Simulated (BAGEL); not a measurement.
# CuNH3F (SMILES [NH3]->[Cu][F]) at HF/6-31G(d) (density fitting with qzvpp-jkfit, spherical functions)

Aim: the energy change on altering one bond length of CuNH3F at HF/6-31G* (density fitting with qzvpp-jkfit, spherical functions), from 2 runs. 

Program for the calculation: BAGEL 1.2.2.

5 further runs of the same task are left out: 2 that didn't finish, 3 set aside as unsound or not needed.

**1. The system as given**

The species is CuNH3F (6 atoms), meant as a singlet with charge 0. SMILES: `[NH3]->[Cu][F]`. Geometry: a GFN2-xTB relaxation, a rough one for these elements and not checked as a minimum.

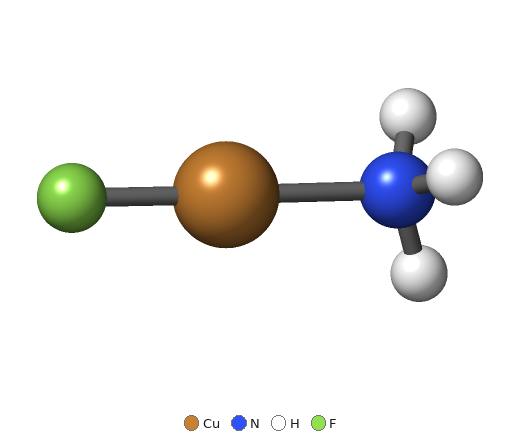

The structure, seen from a chosen angle (copper orange, nitrogen blue, hydrogen white, fluorine green).

**2. A single-point energy at HF/6-31G(d) (density fitting with qzvpp-jkfit, spherical functions)**

calc.json reads:

```json
{ "bagel": [

{
  "title": "molecule",
  "basis": "6-31gs.json",
  "df_basis": "qzvpp-jkfit",
  "angstrom": true,
  "geometry": [
    { "atom": "Cu", "xyz": [   -0.013280,    0.006460,   -1.144820 ] },
    { "atom": "N", "xyz": [    0.001200,   -0.001310,    0.749820 ] },
    { "atom": "H", "xyz": [   -0.406220,    0.864570,    1.090040 ] },
    { "atom": "H", "xyz": [    0.964500,   -0.078860,    1.063600 ] },
    { "atom": "H", "xyz": [   -0.539400,   -0.794880,    1.082210 ] },
    { "atom": "F", "xyz": [   -0.006800,    0.004020,   -2.840840 ] }
  ]
},
{ "title": "hf" },
{ "title": "print", "file": "orbitals.molden", "orbitals": true }

]}
```

The basis set 6-31G* is read from a file made from the Basis Set Exchange's data (not shown).

Launch:

```bash
$ BAGEL_NUM_THREADS=1 BAGEL calc.json > calc.out
```

The log of the run:

```text
* using 1 threads per process

  ===============================================================
  ===============================================================

  *** Geometry ***

  { "atom" : "Cu", "xyz" : [     -0.025096,      0.012208,     -2.163396 ] },
  { "atom" : "N", "xyz" : [      0.002268,     -0.002476,      1.416954 ] },
  { "atom" : "H", "xyz" : [     -0.767645,      1.633801,      2.059877 ] },
  { "atom" : "H", "xyz" : [      1.822641,     -0.149024,      2.009913 ] },
  { "atom" : "H", "xyz" : [     -1.019318,     -1.502106,      2.045081 ] },
  { "atom" : "F", "xyz" : [     -0.012850,      0.007597,     -5.368410 ] },

  Number of auxiliary basis functions:      472

  Since a DF basis is specified, we compute 2- and 3-index integrals:
    o Being stored without compression. Storage requirement is 0.017 GB

  Number of basis functions:       68
  Number of electrons      :       48

    * METHOD: MOLECULE                             0.23

  *** RHF ***

  === Nuclear Repulsion ===
   181.8526267963

      * DIIS with orbital gradients will be used.

  === RHF iteration (6-31gs.json) ===
      0      -1793.72715560          0.04068113           0.05
      1      -1792.87768944          0.06982201           0.05
      2      -1794.26501407          0.00894152           0.05
      3      -1794.29206214          0.00265261           0.05
      4      -1794.29671844          0.00103902           0.05
      5      -1794.29802292          0.00068777           0.05
      6      -1794.29839750          0.00036481           0.05
      7      -1794.29853042          0.00010708           0.05
      8      -1794.29854407          0.00003855           0.05
      9      -1794.29854544          0.00000996           0.05
     10      -1794.29854549          0.00000250           0.05
     11      -1794.29854549          0.00000149           0.05
     12      -1794.29854549          0.00000037           0.05
     13      -1794.29854550          0.00000014           0.05
     14      -1794.29854550          0.00000008           0.05
     15      -1794.29854550          0.00000004           0.05
     16      -1794.29854550          0.00000002           0.05
     17      -1794.29854550          0.00000001           0.05
     18      -1794.29854550          0.00000001           0.05
     19      -1794.29854550          0.00000000           0.05
    * SCF iteration converged.

    * Permanent dipole moment:
           (   -0.010433,     0.005246,    -3.315309) a.u.

    * METHOD: HF                                   1.14

    * METHOD: PRINT                                0.01

  ===============================================================
```

Run time: 1.5 s. Hardware: 1 thread of Arm Neoverse V1, shared host; peak memory 0.097 GiB.

**3. The distorted shape, same level**

input.json reads:

```json
{ "bagel" : [

{
  "title" : "molecule",
  "basis" : "6-31gs.json",
  "df_basis" : "qzvpp-jkfit",
  "angstrom" : true,
  "geometry" : [
    { "atom" : "Cu", "xyz" : [      -0.014252,       0.006826,      -0.890456 ] },
    { "atom" : "N", "xyz" : [       0.000228,      -0.000944,       1.004184 ] },
    { "atom" : "H", "xyz" : [      -0.407192,       0.864936,       1.344404 ] },
    { "atom" : "H", "xyz" : [       0.963528,      -0.078494,       1.317964 ] },
    { "atom" : "H", "xyz" : [      -0.540372,      -0.794514,       1.336574 ] },
    { "atom" : "F", "xyz" : [      -0.006800,       0.004020,      -2.840840 ] }
  ]
},

{
  "title" : "hf"
},

{
  "title" : "print",
  "file" : "orbitals.molden",
  "orbitals" : true
}

]}
```

The basis set 6-31G* is read from a file made from the Basis Set Exchange's data (not shown).

Launch:

```bash
$ BAGEL_NUM_THREADS=1 BAGEL input.json > input.out
```

The log of the run:

```text
* using 1 threads per process

  ===============================================================
  ===============================================================

  *** Geometry ***

  { "atom" : "Cu", "xyz" : [     -0.026932,      0.012899,     -1.682718 ] },
  { "atom" : "N", "xyz" : [      0.000431,     -0.001784,      1.897633 ] },
  { "atom" : "H", "xyz" : [     -0.769481,      1.634492,      2.540555 ] },
  { "atom" : "H", "xyz" : [      1.820804,     -0.148332,      2.490591 ] },
  { "atom" : "H", "xyz" : [     -1.021155,     -1.501414,      2.525759 ] },
  { "atom" : "F", "xyz" : [     -0.012850,      0.007597,     -5.368410 ] },

  Number of auxiliary basis functions:      472

  Since a DF basis is specified, we compute 2- and 3-index integrals:
    o Being stored without compression. Storage requirement is 0.017 GB

  Number of basis functions:       68
  Number of electrons      :       48

    * METHOD: MOLECULE                             0.23

  *** RHF ***

  === Nuclear Repulsion ===
   170.4134193619

      * DIIS with orbital gradients will be used.

  === RHF iteration (6-31gs.json) ===
      0      -1793.72160218          0.04050280           0.05
      1      -1793.31663218          0.05690724           0.05
      2      -1794.25697869          0.00845431           0.05
      3      -1794.28035331          0.00201143           0.05
      4      -1794.28360168          0.00069045           0.05
      5      -1794.28433934          0.00043986           0.05
      6      -1794.28451391          0.00025616           0.05
      7      -1794.28458828          0.00008964           0.05
      8      -1794.28459862          0.00003077           0.05
      9      -1794.28459980          0.00000579           0.05
     10      -1794.28459982          0.00000311           0.05
     11      -1794.28459982          0.00000079           0.05
     12      -1794.28459982          0.00000042           0.05
     13      -1794.28459982          0.00000020           0.05
     14      -1794.28459982          0.00000006           0.05
     15      -1794.28459982          0.00000002           0.05
     16      -1794.28459982          0.00000001           0.05
     17      -1794.28459982          0.00000001           0.05
    * SCF iteration converged.

    * Permanent dipole moment:
           (   -0.007165,     0.003765,    -3.811394) a.u.

    * METHOD: HF                                   1.05

    * METHOD: PRINT                                0.01

  ===============================================================
```

It took 1.4 s on 1 thread of Arm Neoverse V1, shared host; peak memory 0.097 GiB.

**4. What came out**

At HF/6-31G* (density fitting with qzvpp-jkfit, spherical functions):

```
                                                          quantity           value
                                         first shape: total energy  -1794.29855 Eh
                                        first shape: dipole moment          8.43 D
                                          first shape: HOMO energy        -8.47 eV
                                          first shape: LUMO energy         2.64 eV
                                        first shape: HOMO–LUMO gap        11.11 eV
                                     distorted shape: total energy  -1794.28460 Eh
                                    distorted shape: dipole moment          9.69 D
                                      distorted shape: HOMO energy        -9.05 eV
                                      distorted shape: LUMO energy         2.31 eV
                                    distorted shape: HOMO–LUMO gap        11.36 eV
energy change with the Cu1–F6 bond stretched from 1.696 to 1.950 Å        0.379 eV
```

In words: With the Cu1–F6 bond stretched from 1.696 to 1.950 Å the energy rises by 0.38 eV (8.8 kcal/mol). The first shape isn't relaxed at this level, so the change isn't measured from a minimum.
